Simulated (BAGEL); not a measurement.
**quartet B2NH4F+: levels of theory compared**

Wanted: a comparison of 6 runs (UHF/STO-3G, UHF/3-21G, ROHF/6-31G*, UHF/6-31G*, ROHF/6-311+G**, UHF/6-311+G**) of quartet B2NH4F+. 

The calculation is run with BAGEL 1.2.2.

3 further runs of the same task are left out: 3 that didn't finish. Runs told in other sessions of the task aren't counted.

### 1 The structure to begin with

B2NH4F+: 8 atoms, total charge +1, spin state quartet. As SMILES of the parent species, `B[NH+]BF`. The shape is that of a GFN2-xTB optimisation. This is one conformer, not always the lowest. That shape belongs to the parent species and isn't relaxed for this state.

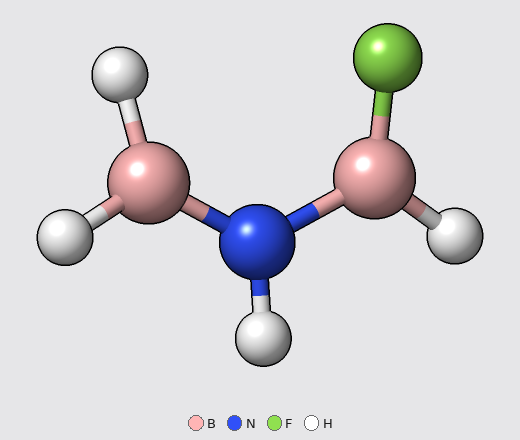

The structure, seen from a chosen angle (boron pink, nitrogen blue, fluorine green, hydrogen white).

### 2 The energy at UHF/STO-3G (density fitting with qzvpp-jkfit) (run 1)

input.json

```json
{ "bagel" : [

{
  "title" : "molecule",
  "basis" : "sto-3g",
  "df_basis" : "qzvpp-jkfit",
  "angstrom" : "true",
  "geometry" : [
    { "atom" : "B", "xyz" : [      -0.098040,       1.143820,      -0.443180 ] },
    { "atom" : "N", "xyz" : [       0.091320,       0.162730,       0.477900 ] },
    { "atom" : "B", "xyz" : [       0.050600,      -1.279150,       0.200640 ] },
    { "atom" : "F", "xyz" : [       0.058410,      -1.698200,      -1.015040 ] },
    { "atom" : "H", "xyz" : [      -0.514680,       1.062870,      -1.546260 ] },
    { "atom" : "H", "xyz" : [       0.173270,       2.276210,      -0.226370 ] },
    { "atom" : "H", "xyz" : [       0.246380,       0.373010,       1.460050 ] },
    { "atom" : "H", "xyz" : [      -0.007260,      -2.041290,       1.092260 ] }
  ]
},

{ "title" : "uhf", "charge" : 1, "nopen" : 3 },

{ "title" : "print", "file" : "orbitals.molden", "orbitals" : "true" }

]}
```

On the command line:

```bash
BAGEL_NUM_THREADS=1 BAGEL input.json > input.out
```

What it wrote:

```text
* using 1 threads per process

  ===============================================================
  ===============================================================

  *** Geometry ***

  { "atom" : "B", "xyz" : [     -0.185269,      2.161507,     -0.837489 ] },
  { "atom" : "N", "xyz" : [      0.172570,      0.307515,      0.903100 ] },
  { "atom" : "B", "xyz" : [      0.095620,     -2.417243,      0.379155 ] },
  { "atom" : "F", "xyz" : [      0.110379,     -3.209133,     -1.918148 ] },
  { "atom" : "H", "xyz" : [     -0.972604,      2.008533,     -2.922008 ] },
  { "atom" : "H", "xyz" : [      0.327433,      4.301414,     -0.427777 ] },
  { "atom" : "H", "xyz" : [      0.465591,      0.704887,      2.759095 ] },
  { "atom" : "H", "xyz" : [     -0.013719,     -3.857479,      2.064072 ] },

  Number of auxiliary basis functions:      376

  Since a DF basis is specified, we compute 2- and 3-index integrals:
    o Being stored without compression. Storage requirement is 0.002 GB

  Number of basis functions:       24
  Number of electrons      :       30

    * METHOD: MOLECULE                             0.10

  *** Open-shell HF ***

  === Nuclear Repulsion ===
   100.0248267023

      * DIIS with orbital gradients will be used.

  === UHF iteration (sto-3g) ===
      0       -202.23649958          0.04858600           0.01
      1       -202.36534474          0.02284550           0.01
      2       -202.40688794          0.01111617           0.01
      3       -202.41919112          0.00519391           0.01
      4       -202.42693099          0.00135390           0.01
      5       -202.42711137          0.00087686           0.01
      6       -202.42725420          0.00049526           0.01
      7       -202.42731527          0.00031722           0.01
      8       -202.42735112          0.00012676           0.01
      9       -202.42735524          0.00007318           0.01
     10       -202.42735645          0.00005162           0.01
     11       -202.42735733          0.00002827           0.01
     12       -202.42735761          0.00001024           0.01
     13       -202.42735765          0.00000459           0.01
     14       -202.42735766          0.00000235           0.01
     15       -202.42735766          0.00000093           0.01
     16       -202.42735766          0.00000040           0.01
     17       -202.42735766          0.00000025           0.01
     18       -202.42735766          0.00000016           0.01
     19       -202.42735766          0.00000007           0.01
     20       -202.42735766          0.00000004           0.01
     21       -202.42735766          0.00000002           0.01
     22       -202.42735766          0.00000001           0.01
    * SCF iteration converged.

    * S^2 (UHF) is 3.7630

    * Permanent dipole moment:
           (   -0.094413,    -1.444570,    -1.027801) a.u.

    * METHOD: UHF                                  0.40

    * METHOD: PRINT                                0.00

  ===============================================================
```

Run time: 0.62 s. Hardware: 1 thread of Arm Neoverse V1, shared host; peak memory 0.084 GiB.

### 3 A single-point energy at UHF/3-21G (density fitting with qzvpp-jkfit) (run 2)

input.json, as its differences from that of step 2:

```diff
@@ -4,3 +4,3 @@
   "title" : "molecule",
-  "basis" : "sto-3g",
+  "basis" : "3-21g",
   "df_basis" : "qzvpp-jkfit",
```

On the command line:

```bash
BAGEL_NUM_THREADS=1 BAGEL input.json > input.out
```

What it wrote:

```text
* using 1 threads per process

  ===============================================================
  ===============================================================

  *** Geometry ***

  { "atom" : "B", "xyz" : [     -0.185269,      2.161507,     -0.837489 ] },
  { "atom" : "N", "xyz" : [      0.172570,      0.307515,      0.903100 ] },
  { "atom" : "B", "xyz" : [      0.095620,     -2.417243,      0.379155 ] },
  { "atom" : "F", "xyz" : [      0.110379,     -3.209133,     -1.918148 ] },
  { "atom" : "H", "xyz" : [     -0.972604,      2.008533,     -2.922008 ] },
  { "atom" : "H", "xyz" : [      0.327433,      4.301414,     -0.427777 ] },
  { "atom" : "H", "xyz" : [      0.465591,      0.704887,      2.759095 ] },
  { "atom" : "H", "xyz" : [     -0.013719,     -3.857479,      2.064072 ] },

  Number of auxiliary basis functions:      376

  Since a DF basis is specified, we compute 2- and 3-index integrals:
    o Being stored without compression. Storage requirement is 0.006 GB

  Number of basis functions:       44
  Number of electrons      :       30

    * METHOD: MOLECULE                             0.10

  *** Open-shell HF ***

  === Nuclear Repulsion ===
   100.0248267023

      * DIIS with orbital gradients will be used.

  === UHF iteration (3-21g) ===
      0       -203.75953709          0.05259160           0.03
      1       -203.86987345          0.03173894           0.03
      2       -203.89501210          0.01987839           0.03
      3       -203.90838730          0.00300812           0.03
      4       -203.91238029          0.00258640           0.03
      5       -203.91385436          0.00265922           0.03
      6       -203.91289890          0.00249005           0.03
      7       -203.90970792          0.00199897           0.03
      8       -203.90934707          0.00131283           0.03
      9       -203.90952501          0.00106117           0.03
     10       -203.90988954          0.00071346           0.03
     11       -203.91022174          0.00035050           0.03
     12       -203.91025754          0.00019984           0.03
     13       -203.91027384          0.00013308           0.03
     14       -203.91028191          0.00008440           0.03
     15       -203.91028417          0.00005982           0.03
[... 33 lines of this table left out ...]
     49       -203.91028458          0.00000011           0.03
     50       -203.91028458          0.00000009           0.03
     51       -203.91028458          0.00000008           0.03
     52       -203.91028458          0.00000006           0.03
     53       -203.91028458          0.00000002           0.03
     54       -203.91028458          0.00000002           0.03
     55       -203.91028458          0.00000001           0.03
     56       -203.91028458          0.00000001           0.03
    * SCF iteration converged.

    * S^2 (UHF) is 3.7989

    * Permanent dipole moment:
           (    0.017764,    -0.380695,    -1.499277) a.u.

    * METHOD: UHF                                  1.87

    * METHOD: PRINT                                0.01

  ===============================================================
```

Wall time 2.1 s (1 thread of Arm Neoverse V1, shared host); peak memory 0.084 GiB.

Runs 3 to 5 aren't shown in full; the table further down has their settings and results.

### 4 The energy at UHF/6-311+G(d,p) (density fitting with qzvpp-jkfit) (run 6)

hf.json

```json
{ "bagel": [

{
  "title": "molecule",
  "basis": "6-311+gss.json",
  "df_basis": "qzvpp-jkfit",
  "angstrom": true,
  "geometry": [
    { "atom": "B", "xyz": [      -0.098040,       1.143820,      -0.443180 ] },
    { "atom": "N", "xyz": [       0.091320,       0.162730,       0.477900 ] },
    { "atom": "B", "xyz": [       0.050600,      -1.279150,       0.200640 ] },
    { "atom": "F", "xyz": [       0.058410,      -1.698200,      -1.015040 ] },
    { "atom": "H", "xyz": [      -0.514680,       1.062870,      -1.546260 ] },
    { "atom": "H", "xyz": [       0.173270,       2.276210,      -0.226370 ] },
    { "atom": "H", "xyz": [       0.246380,       0.373010,       1.460050 ] },
    { "atom": "H", "xyz": [      -0.007260,      -2.041290,       1.092260 ] }
  ]
},

{ "title": "uhf", "charge": 1, "nopen": 3 },

{ "title": "print", "file": "orbitals.molden", "orbitals": true }

]}
```

The basis set 6-311+G** is read from a file made from the Basis Set Exchange's data (not shown).

On the command line:

```bash
BAGEL_NUM_THREADS=1 BAGEL hf.json > hf.out
```

What it wrote:

```text
* using 1 threads per process

  ===============================================================
  ===============================================================

  *** Geometry ***

  { "atom" : "B", "xyz" : [     -0.185269,      2.161507,     -0.837489 ] },
  { "atom" : "N", "xyz" : [      0.172570,      0.307515,      0.903100 ] },
  { "atom" : "B", "xyz" : [      0.095620,     -2.417243,      0.379155 ] },
  { "atom" : "F", "xyz" : [      0.110379,     -3.209133,     -1.918148 ] },
  { "atom" : "H", "xyz" : [     -0.972604,      2.008533,     -2.922008 ] },
  { "atom" : "H", "xyz" : [      0.327433,      4.301414,     -0.427777 ] },
  { "atom" : "H", "xyz" : [      0.465591,      0.704887,      2.759095 ] },
  { "atom" : "H", "xyz" : [     -0.013719,     -3.857479,      2.064072 ] },

  Number of auxiliary basis functions:      376

  Since a DF basis is specified, we compute 2- and 3-index integrals:
    o Being stored without compression. Storage requirement is 0.038 GB

  Number of basis functions:      112
  Number of electrons      :       30

    * METHOD: MOLECULE                             0.18

  *** Open-shell HF ***

  === Nuclear Repulsion ===
   100.0248267023

      * DIIS with orbital gradients will be used.

  === UHF iteration (6-311+gss.json) ===
      0       -204.75590860          0.05581888           0.11
      1       -204.95793683          0.03975556           0.11
      2       -205.02809137          0.02714231           0.11
      3       -205.08554435          0.00206167           0.11
      4       -205.08849919          0.00128757           0.11
      5       -205.08983687          0.00101825           0.11
      6       -205.09094931          0.00071387           0.11
      7       -205.09169638          0.00053022           0.11
      8       -205.09216734          0.00035553           0.11
      9       -205.09236505          0.00020885           0.11
     10       -205.09244266          0.00021047           0.11
     11       -205.09245327          0.00021485           0.11
     12       -205.09239803          0.00016868           0.11
     13       -205.09235529          0.00011334           0.11
     14       -205.09235838          0.00007072           0.11
     15       -205.09236011          0.00005010           0.11
     16       -205.09236241          0.00003853           0.11
     17       -205.09236363          0.00002528           0.11
     18       -205.09236427          0.00002009           0.11
     19       -205.09236467          0.00001309           0.11
     20       -205.09236475          0.00000920           0.11
     21       -205.09236480          0.00000866           0.11
     22       -205.09236483          0.00000872           0.11
     23       -205.09236478          0.00000814           0.11
     24       -205.09236470          0.00000660           0.11
     25       -205.09236468          0.00000578           0.11
     26       -205.09236467          0.00000359           0.11
     27       -205.09236468          0.00000214           0.11
     28       -205.09236468          0.00000161           0.11
     29       -205.09236468          0.00000098           0.11
     30       -205.09236468          0.00000060           0.11
     31       -205.09236468          0.00000048           0.11
     32       -205.09236468          0.00000048           0.11
     33       -205.09236468          0.00000045           0.11
     34       -205.09236468          0.00000035           0.11
     35       -205.09236468          0.00000021           0.11
     36       -205.09236468          0.00000010           0.11
     37       -205.09236468          0.00000006           0.11
     38       -205.09236468          0.00000004           0.11
     39       -205.09236468          0.00000002           0.10
     40       -205.09236468          0.00000001           0.10
     41       -205.09236468          0.00000001           0.10
    * SCF iteration converged.

    * S^2 (UHF) is 3.8051

    * Permanent dipole moment:
           (    0.024793,    -0.445387,    -1.446331) a.u.

    * METHOD: UHF                                  4.69

    * METHOD: PRINT                                0.03

  ===============================================================
```

Run time: 5.1 s. Hardware: 1 thread of Arm Neoverse V1, shared host; peak memory 0.12 GiB.

### 5 All runs side by side

```csv
run,level,energy (Eh),⟨S²⟩,wall time
1,UHF/STO-3G (density fitting with qzvpp-jkfit),-202.427358,3.763,0.62 s
2,UHF/3-21G (density fitting with qzvpp-jkfit),-203.910285,3.799,2.1 s
3,"ROHF/6-31G* (density fitting with qzvpp-jkfit, spherical functions)",-205.011736,3.750,4.8 s
4,"UHF/6-31G* (density fitting with qzvpp-jkfit, spherical functions)",-205.026075,3.807,3.3 s
5,ROHF/6-311+G** (density fitting with qzvpp-jkfit),-205.078166,3.750,8.7 s
6,UHF/6-311+G** (density fitting with qzvpp-jkfit),-205.092365,3.805,5.1 s
```

### 6 Outcome

| quantity | value |
| --- | --- |
| run 6: total energy | -205.09236 Eh |
| run 6: ⟨S²⟩ | 3.805 |

What this shows: In run 1 the basis is minimal, so the values are rough. All runs together took 25 s, the longest 8.7 s.
